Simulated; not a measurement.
**A two-dimensional sheet of ZnO of the antiPbO type: a line through a two-coordinate scan**

Aim: follow the energy of a two-dimensional sheet of ZnO of the antiPbO type (4 atoms in the cell) along one coordinate, thickness: height of O3 above O4, all heights scaled alike, with the other held at lattice constant a of the sheet (both vectors scaled alike) = 3.576 Å.

Program: an electronic-structure code. Level of theory: DFT PBE+D3(BJ), scalar-relativistic, plane waves, PAW. These are calculated values, not measurements.

18 further runs of the same task are left out: 18 set aside as unsound or not needed.

### 1 The structure to begin with

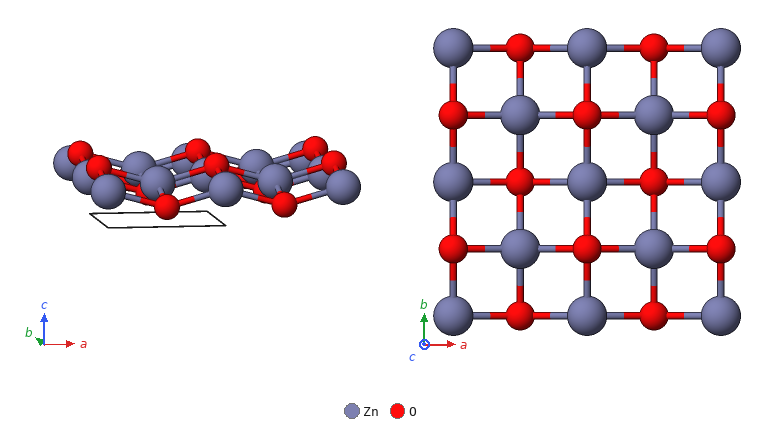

Start, viewed from the side (left, normal up) and from above (right); zinc blue, oxygen red; 2×2 surface cells, with atoms on the cell's edges repeated; the outline under the slab is one cell, and the vacuum is left out.

Coordinates:

```
Zn O
1.0
     3.57600    0.00000    0.00000
     0.00000    3.57600    0.00000
     0.00000    0.00000   30.00000
Zn O
2 2
Direct
  0.00000 0.00000 0.50000
  0.50000 0.50000 0.50000
  0.00000 0.50000 0.51667
  0.50000 0.00000 0.48333
```

This is the geometry of the first run shown, built on a cell relaxed beforehand with the same method.

### 2 Plan of the line

Atoms count from 1 in the order of the input.

The lattice constant and the thickness of a sheet are varied, nothing relaxed.

The axes are (1) lattice constant a of the sheet (both vectors scaled alike): 7 values from 3.576 to 4.198 Å; (2) thickness: height of O3 above O4, all heights scaled alike: 7 values from 0.963 to 1.186 Å.

Nothing else is relaxed. Points are written as (first, second).

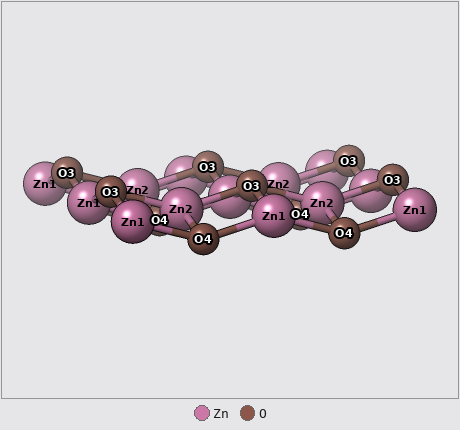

The geometry at (3.576 Å, 1.000 Å).

### 3 Point (3.576 Å, 1.000 Å)

Along c the cell is not periodic, so the sheet has no images above or below.

File input.yaml:

```yaml
crystal:
  lattice:
    - [3.576, 0.0, 0.0]
    - [0.0, 3.576, 0.0]
    - [0.0, 0.0, 30.0]
  atoms:
    - { symbol: Zn, position: [0.0, 0.0, 0.5] }
    - { symbol: Zn, position: [0.5, 0.5, 0.5] }
    - { symbol: O, position: [0.0, 0.5, 0.5166666667] }
    - { symbol: O, position: [0.5, 0.0, 0.4833333333] }
  periodic: [true, true, false]
basis:
  ecutwfc: 420
kpoints:
  mp_grid: { grid: [8, 8, 1] }
hamiltonian:
  xc: pbe
  pseudopotentials: { kind: paw, paw: { folder: soft_1 } }
  dispersion: d3bj
scf:
  occupations: { method: gaussian, width: 0.02 }
output:
  forces: true
  stress: true
  eigenvalues: true
  write_density: true
  write_potential: true
  elf: true
  volumetric_format: npy
```

Launch:

```
$ dft run input.yaml --threads 1 --pin off --max-ram 3072MiB --backend cpu --events-out ev --progress --plain --runs-dir out
```

The log of the run (excerpt; [...] marks lines left out):

```text
Warning: RAYON_NUM_THREADS=1 ignored (pool sized by the plan → 1); use --threads N
[...]
Pseudopotentials: kind: paw
Pseudopotential: Zn, paw, valence charge 12, recommended cutoff 420 eV (normal), <dir>
Pseudopotential: O, paw, valence charge 6, recommended cutoff 420 eV (normal), <dir>
Functional definition: PBE
[...]
Crystal: 4 atoms, lattice volume = 383.633 Å³
Basis set: ecut = 420 eV, 7457 PW (Γ), exchange–correlation on 48×48×432 points (8 copies of the dense FFT grid, shifted against one another)
Bands: 22, of which v1, the nominal top of the filled ones, is band 18 counted from 1 (17 counted from 0)
Symmetry: 16 space group operations
Space group: P4/nmm (ITA 129), of the structure as read, at distance tolerance 7.3e-5 Å
k-points: 15 of 64
[...]
SCF iter   1: F=—  HF=-7775.305483 eV  |F-HF|=—  |Δ(HF+E_count)|=         —  Δρ=5.85e-2  dr2=1.34e1  ethr=3.10e-3  ⟨swp⟩=13.5  Hψ=2915  notcnv=0
[...]
SCF iter   9: F=-7771.277326 eV  HF=-7771.277326 eV  |F-HF|=4.21e-9  |Δ(HF+E_count)|=   7.17e-8  Δρ=8.06e-7  dr2=1.73e-9  ethr=2.01e-10  ⟨swp⟩=11.1  Hψ=3166  notcnv=0
[...]
WARN: The output density's exchange-correlation potential varies sharply where the density is thin. Do not read a vacuum level from v_tot or v_xc, or from such a field of the output density. On a cell that repeats whose density bears no net charge and no dipole along the vacuum's axis use [...]
SCF converged after 9 iterations
Free energy (F): -7771.277326 eV
[...]
E sigma→0 (E₀):  -7771.277326 eV
Fermi energy:    -4.048437 eV
[...]
--- Forces (eV/Å), atoms counted from 1 ---
  atom   1  Zn     0.00000000     0.00000000     0.00000000
  atom   2  Zn     0.00000000     0.00000000    -0.00000000
  atom   3  O      0.00000000     0.00000000     2.39095447
  atom   4  O      0.00000000     0.00000000    -2.39095447
[...]
--- 2D stress c σ (N/m, compression-positive) ---
       22.324364       0.000000       0.000000
        0.000000      22.324364       0.000000
        0.000000       0.000000       0.000000
  P = ½ c Tr σ = 22.3244 N/m
--- Band table (eV; the first three rows and the last of 15) ---
  k-point 0: bands = ["-24.8005", "-23.3055", "-11.5840", "-11.5840", "-11.4090", "-11.4090", "-11.3593", "-11.1258", "-10.9352", "-10.1616", "-9.8861", "-9.3749", "-9.3749", "-9.3506", "-7.1376", "-6.6801", "-6.6640", "-6.6640", "-2.8937", "-0.7799 (-0.7799°)", "0.0313", "0.2453"]
[...]
  ° read free of the cell's end (the report's vacuum.weakly_bound_levels)
```

It took 8.6 s on 1 thread of Intel Xeon 6975P-C (Granite Rapids), shared host; peak memory 0.57 GiB.

From the log: gap on the mesh 2.31 eV; ionisation potential 5.20 eV; electron affinity 2.89 eV.

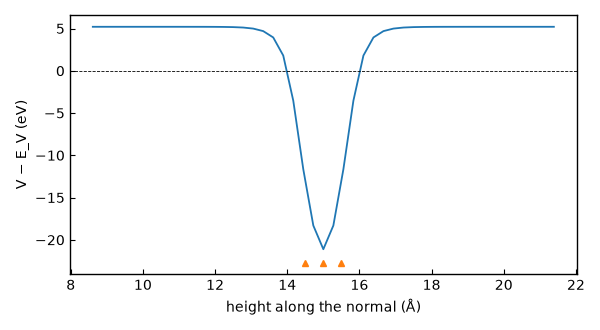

Plane-averaged electrostatic potential energy of an electron across the slab, counted from the valence-band top; triangles mark the atomic planes. The flat parts are the vacuum levels.

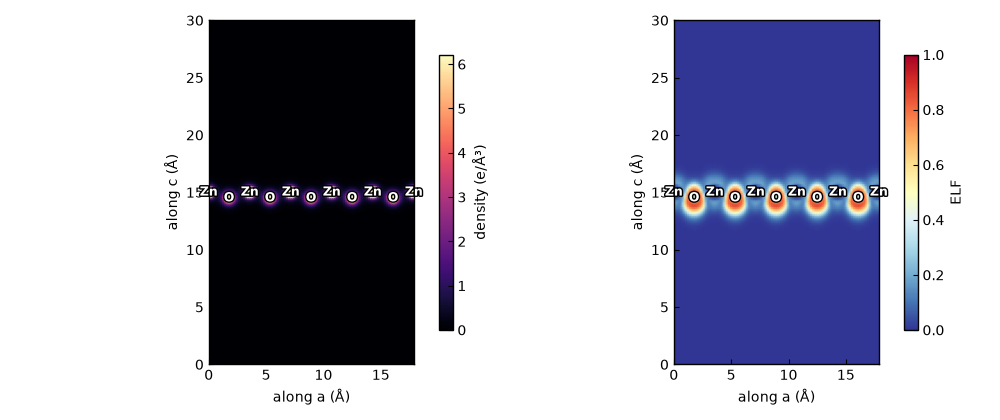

Density (left) and ELF (right) in a lattice plane of the grid's cell (edges 3.58 and 30.00 Å, at 0.000 of the third edge), which holds Zn and O. Only atoms in the plane are labelled; the density scale stops at 6.21 e/Å³. Both are smooth fields of the valence electrons: close to the nuclei they are not physical.

Maxima of ELF outside the ion cores: 0.85 beside O, off the lines to its neighbours, 0.7 Å from O; 0.80 in the shell around O, 0.6 Å from O.

### 4 Changing settings: ecutrho_ratio 9

input.yaml: that of step 3 with these lines changed.

```diff
@@ -13,2 +13,3 @@
   ecutwfc: 420
+  ecutrho_ratio: 9
 kpoints:
@@ -23,7 +24,3 @@
   forces: true
+  eigenvalues: true
   stress: true
-  eigenvalues: true
-  write_density: true
-  write_potential: true
-  elf: true
-  volumetric_format: npy
```

Launch:

```
$ dft run input.yaml --threads 1 --pin off --max-ram 3072MiB --backend cpu --events-out ev --progress --plain --runs-dir out
```

The log of the run (excerpt; [...] marks lines left out):

```text
Warning: RAYON_NUM_THREADS=1 ignored (pool sized by the plan → 1); use --threads N
[...]
Pseudopotentials: kind: paw
Pseudopotential: Zn, paw, valence charge 12, recommended cutoff 420 eV (normal), <dir>
Pseudopotential: O, paw, valence charge 6, recommended cutoff 420 eV (normal), <dir>
Functional definition: PBE
[...]
Crystal: 4 atoms, lattice volume = 383.633 Å³
Basis set: ecut = 420 eV, 7457 PW (Γ), exchange–correlation on 72×72×640 points (8 copies of the dense FFT grid, shifted against one another)
Bands: 22, of which v1, the nominal top of the filled ones, is band 18 counted from 1 (17 counted from 0)
Symmetry: 16 space group operations
Space group: P4/nmm (ITA 129), of the structure as read, at distance tolerance 7.3e-5 Å
k-points: 15 of 64
[...]
SCF iter   1: F=—  HF=-7775.309112 eV  |F-HF|=—  |Δ(HF+E_count)|=         —  Δρ=5.85e-2  dr2=1.34e1  ethr=3.10e-3  ⟨swp⟩=14.1  Hψ=3043  notcnv=0
[...]
SCF iter   9: F=-7771.277340 eV  HF=-7771.277340 eV  |F-HF|=2.81e-10  |Δ(HF+E_count)|=   3.01e-8  Δρ=1.73e-6  dr2=1.10e-8  ethr=2.78e-10  ⟨swp⟩=13.7  Hψ=2752  notcnv=0
[...]
SCF converged after 9 iterations
Free energy (F): -7771.277340 eV
[...]
E sigma→0 (E₀):  -7771.277340 eV
Fermi energy:    -4.048382 eV
[...]
--- Forces (eV/Å), atoms counted from 1 ---
  atom   1  Zn    -0.00000000     0.00000000     0.00000000
  atom   2  Zn    -0.00000000     0.00000000    -0.00000000
  atom   3  O      0.00000000     0.00000000     2.39098928
  atom   4  O      0.00000000     0.00000000    -2.39098928
[...]
--- 2D stress c σ (N/m, compression-positive) ---
       22.324406       0.000000       0.000000
        0.000000      22.324406       0.000000
        0.000000       0.000000       0.000000
  P = ½ c Tr σ = 22.3244 N/m
--- Band table (eV; the first three rows and the last of 15) ---
[... band rows left out ...]
[...]
  ° read free of the cell's end (the report's vacuum.weakly_bound_levels)
```

Wall time 7.1 s (1 thread of Intel Xeon 6975P-C (Granite Rapids), shared host); peak memory 0.89 GiB.

| run | ending | energy change | gap (eV) | force (eV/Å) | cycles | time |
| --- | --- | --- | --- | --- | --- | --- |
| step 3 | converged | 0 | 2.31 | 2.39 | 9 | 8.6 s |
| variant | converged | 0.0 meV/atom | 2.31 | 2.39 | 9 | 7.1 s |

Changing the numerical grids leaves the energy as it was (0.0 meV/atom).

### 5 Point (3.576 Å, 1.037 Å)

input.yaml: that of step 3 with these lines changed.

```diff
@@ -8,4 +8,4 @@
     - { symbol: Zn, position: [0.5, 0.5, 0.5] }
-    - { symbol: O, position: [0.0, 0.5, 0.5166666667] }
-    - { symbol: O, position: [0.5, 0.0, 0.4833333333] }
+    - { symbol: O, position: [0.0, 0.5, 0.5172833333] }
+    - { symbol: O, position: [0.5, 0.0, 0.4827166667] }
   periodic: [true, true, false]
@@ -25,5 +25 @@
   eigenvalues: true
-  write_density: true
-  write_potential: true
-  elf: true
-  volumetric_format: npy
```

Launch:

```
$ dft run input.yaml --threads 1 --pin off --max-ram 3072MiB --backend cpu --events-out ev --progress --plain --runs-dir out
```

The log of the run:

```text
Warning: RAYON_NUM_THREADS=1 ignored (pool sized by the plan → 1); use --threads N
Engine: dft, x86_64-unknown-linux-gnu
Pseudopotentials: kind: paw
Pseudopotential: Zn, paw, valence charge 12, recommended cutoff 420 eV (normal), <dir>
Pseudopotential: O, paw, valence charge 6, recommended cutoff 420 eV (normal), <dir>
Functional definition: PBE
  parameter kappa = 0.804
  parameter beta = 0.06672455060314922
  exchange = pbe_x(kappa = kappa, mu = beta*pi^2/3)
  correlation = pbe_c(beta = beta)
Crystal: 4 atoms, lattice volume = 383.633 Å³
Basis set: ecut = 420 eV, 7457 PW (Γ), exchange–correlation on 48×48×432 points (8 copies of the dense FFT grid, shifted against one another)
Bands: 22, of which v1, the nominal top of the filled ones, is band 18 counted from 1 (17 counted from 0)
Symmetry: 16 space group operations
Space group: P4/nmm (ITA 129), of the structure as read, at distance tolerance 7.3e-5 Å
k-points: 15 of 64
Non-local potential: Zn, projectors of the file, l = 0: 2, l = 1: 2, l = 2: 3, l = 3: 1
Non-local potential: O, projectors of the file, l = 0: 2, l = 1: 2, l = 2: 1
PAW form: soft (Blöchl's): semilocal exchange-correlation on the pseudo side does not see the compensation charge
PAW one-centre angular grid: Zn, 590 points (default); XC on 64 Gauss nodes
PAW one-centre angular grid: O, 110 points (default); XC on 64 Gauss nodes
Initial density: superposition of atomic densities (neutral atoms: chi_scale 0, normalization atom)
Initial wavefunctions: pseudopotential atomic-orbital guess
Functional: x = pbe(κ = 0.804, μ = 0.2195149727645171), c = pbe(β = 0.06672455060314922)
SCF iter   1: F=—  HF=-7775.359220 eV  |F-HF|=—  |Δ(HF+E_count)|=         —  Δρ=5.83e-2  dr2=1.34e1  ethr=3.10e-3  ⟨swp⟩=13.4  Hψ=2890  notcnv=0
preconditioner: auto → Resta (q_TF=auto, 1.839 Å⁻¹)  ε∞=1.8  [insulator: Δε(μ)=3.463 eV  Ē_g=12.958 eV  σ=0.020 eV  W_gap=1.00  n_scr=36 (ndim 8)  ℏωp=11.4 eV  f_vac=0.841  D(μ)=0.00/eV (n_scr^D=0)  ε∞_Penn≈1.8  vacuum switching on, ρ_ref=1.2e-2 e/Å³]
SCF iter   2: F=—  HF=-7771.830113 eV  |F-HF|=—  |Δ(HF+E_count)|=    3.53e0  Δρ=3.17e-2  dr2=1.74e0  ethr=3.10e-3  ⟨swp⟩=5.1  Hψ=1224  notcnv=0
SCF iter   3: F=—  HF=-7771.395328 eV  |F-HF|=—  |Δ(HF+E_count)|=   4.35e-1  Δρ=7.84e-3  dr2=1.49e-1  ethr=3.10e-3  ⟨swp⟩=3.1  Hψ=847  notcnv=0
SCF iter   4: F=—  HF=-7771.383335 eV  |F-HF|=—  |Δ(HF+E_count)|=   1.20e-2  Δρ=5.53e-3  dr2=5.40e-2  ethr=4.15e-4  ⟨swp⟩=3.5  Hψ=982  notcnv=0
SCF iter   5: F=—  HF=-7771.364972 eV  |F-HF|=—  |Δ(HF+E_count)|=   1.84e-2  Δρ=8.64e-4  dr2=2.00e-3  ethr=1.50e-4  ⟨swp⟩=3.7  Hψ=748  notcnv=0
SCF iter   6: F=—  HF=-7771.364520 eV  |F-HF|=—  |Δ(HF+E_count)|=   4.52e-4  Δρ=2.46e-4  dr2=3.62e-4  ethr=5.57e-6  ⟨swp⟩=4.1  Hψ=908  notcnv=0
SCF iter   7: F=—  HF=-7771.364455 eV  |F-HF|=—  |Δ(HF+E_count)|=   6.50e-5  Δρ=6.18e-5  dr2=2.19e-5  ethr=1.01e-6  ⟨swp⟩=2.6  Hψ=670  notcnv=0
SCF iter   8: F=—  HF=-7771.364642 eV  |F-HF|=—  |Δ(HF+E_count)|=   1.87e-4  Δρ=6.52e-6  dr2=1.24e-7  ethr=6.09e-8  ⟨swp⟩=3.3  Hψ=786  notcnv=0
SCF iter   9: F=-7771.364642 eV  HF=-7771.364642 eV  |F-HF|=2.82e-9  |Δ(HF+E_count)|=   9.32e-8  Δρ=6.09e-7  dr2=1.90e-9  ethr=2.78e-10  ⟨swp⟩=12.9  Hψ=2574  notcnv=0
SCF 1 converged in 9 iterations: F = -7771.364642 eV  dr2 = 1.90e-9
SCF converged after 9 iterations
Free energy (F): -7771.364642 eV
Harris-Foulkes:  -7771.364642 eV  (|F-HF|=2.82e-9)
Internal energy: -7771.364642 eV  (E = F + TS)
E sigma→0 (E₀):  -7771.364642 eV
Fermi energy:    -4.139926 eV
--- Per-component energies (eV) ---
  E_band       = -409.529963
  E_kinetic    = 644.177230
  E_local      = -67294.188740  (includes V_loc(G=0)·N_el)
  E_nonlocal   = 1759.063649
  E_hartree    = 32853.069358
  E_xc         = -302.151796
  E_vxc        = -287.688540  (∫ρ·V_xc dr)
  E_paw        = -4128.116208  (= ΣΔE_a)
  E_vpaw       = -937.027007  (= ΣTr[D̂ρ^β])
  E_aug_tail   = 0.001059  (compensation charges beyond the density's cutoff)
  E_ewald      = 28697.255542
  E_disp       = -0.474735  (pairwise vdW)
  E_smearing   = -0.000000  (= −TS)
  E_closure    = -0.000000  (closes the sum)
  Σ components = -7771.364642   (vs F -7771.364642, Δ=0.00e0)
--- Forces (eV/Å), atoms counted from 1 ---
  atom   1  Zn     0.00000000     0.00000000     0.00000000
  atom   2  Zn     0.00000000     0.00000000     0.00000000
  atom   3  O      0.00000000     0.00000000     2.32749975
  atom   4  O     -0.00000000     0.00000000    -2.32749975
  max |Σ_I F_I| component: 0.00e0 eV/Å
--- 2D stress c σ (N/m, compression-positive) ---
       21.421034       0.000000       0.000000
        0.000000      21.421034       0.000000
        0.000000       0.000000       0.000000
  P = ½ c Tr σ = 21.4210 N/m
--- Band table (eV; the first three rows and the last of 15) ---
  k-point 0: bands = ["-24.7983", "-23.3318", "-11.6606", "-11.6606", "-11.4391", "-11.4391", "-11.4166", "-11.2076", "-11.0182", "-10.2152", "-9.9430", "-9.4146", "-9.3889", "-9.3889", "-7.2069", "-6.6787", "-6.6738", "-6.6738", "-2.9683", "-0.7987 (-0.7987°)", "0.0238", "0.2399"]
  k-point 1: bands = ["-24.7137", "-23.3460", "-11.8574", "-11.7746", "-11.7541", "-11.5121", "-11.2690", "-11.0544", "-10.7384", "-10.2045", "-10.0860", "-9.7729", "-9.6832", "-8.9175", "-7.2742", "-6.7261", "-6.7006", "-6.4270", "-2.5907", "-0.7003 (-0.7004°)", "0.2141", "0.4088"]
  k-point 2: bands = ["-24.4794", "-23.4076", "-12.1870", "-12.1581", "-11.9101", "-11.6809", "-11.0293", "-10.8851", "-10.8602", "-10.4155", "-10.0522", "-10.0482", "-9.7556", "-8.3625", "-7.5366", "-6.7974", "-6.6644", "-6.1040", "-1.6833", "-0.4244 (-0.4244°)", "0.7718", "0.9173"]
  k-point 14: bands = ["-23.4909", "-23.4909", "-13.8215", "-13.8215", "-12.2023", "-12.2023", "-11.2285", "-11.2285", "-10.2465", "-10.2465", "-10.1283", "-10.1283", "-8.7757", "-8.7757", "-7.2362", "-7.2362", "-5.7245", "-5.7245", "2.0848", "2.0848", "2.4517", "2.4517"]
  ° read free of the cell's end (the report's vacuum.weakly_bound_levels)
```

Wall time 6.7 s (1 thread of Intel Xeon 6975P-C (Granite Rapids), shared host); peak memory 0.57 GiB.

Read from this run: gap on the mesh 2.34 eV; ionisation potential 5.31 eV; electron affinity 2.97 eV.

### 6 The run at (3.576 Å, 1.075 Å)

input.yaml: that of step 5 with these lines changed.

```diff
@@ -8,4 +8,4 @@
     - { symbol: Zn, position: [0.5, 0.5, 0.5] }
-    - { symbol: O, position: [0.0, 0.5, 0.5172833333] }
-    - { symbol: O, position: [0.5, 0.0, 0.4827166667] }
+    - { symbol: O, position: [0.0, 0.5, 0.5179166667] }
+    - { symbol: O, position: [0.5, 0.0, 0.4820833333] }
   periodic: [true, true, false]
```

Launch:

```
$ dft run input.yaml --threads 1 --pin off --max-ram 3072MiB --backend cpu --events-out ev --progress --plain --runs-dir out
```

The log of the run (excerpt; [...] marks lines left out):

```text
[...]
SCF converged after 9 iterations
Free energy (F): -7771.451721 eV
[...]
E sigma→0 (E₀):  -7771.451721 eV
Fermi energy:    -4.228656 eV
[...]
--- Forces (eV/Å), atoms counted from 1 ---
  atom   1  Zn     0.00000000     0.00000000    -0.00000000
  atom   2  Zn     0.00000000     0.00000000     0.00000000
  atom   3  O      0.00000000     0.00000000     2.25422688
  atom   4  O      0.00000000     0.00000000    -2.25422688
[...]
--- 2D stress c σ (N/m, compression-positive) ---
       20.495817       0.000000       0.000000
        0.000000      20.495817       0.000000
        0.000000       0.000000       0.000000
  P = ½ c Tr σ = 20.4958 N/m
--- Band table (eV; the first three rows and the last of 15) ---
  k-point 0: bands = ["-24.7956", "-23.3587", "-11.7379", "-11.7379", "-11.4767", "-11.4700", "-11.4700", "-11.2916", "-11.1035", "-10.2715", "-10.0027", "-9.4817", "-9.4040", "-9.4040", "-7.2811", "-6.6868", "-6.6868", "-6.6798", "-3.0476", "-0.8207 (-0.8208°)", "0.0155", "0.2327"]
[...]
  ° read free of the cell's end (the report's vacuum.weakly_bound_levels)
```

Wall time 5.8 s (1 thread of Intel Xeon 6975P-C (Granite Rapids), shared host); peak memory 0.58 GiB.

This gives gap on the mesh 2.36 eV; ionisation potential 5.41 eV; electron affinity 3.05 eV.

[end of part 1 of 2]
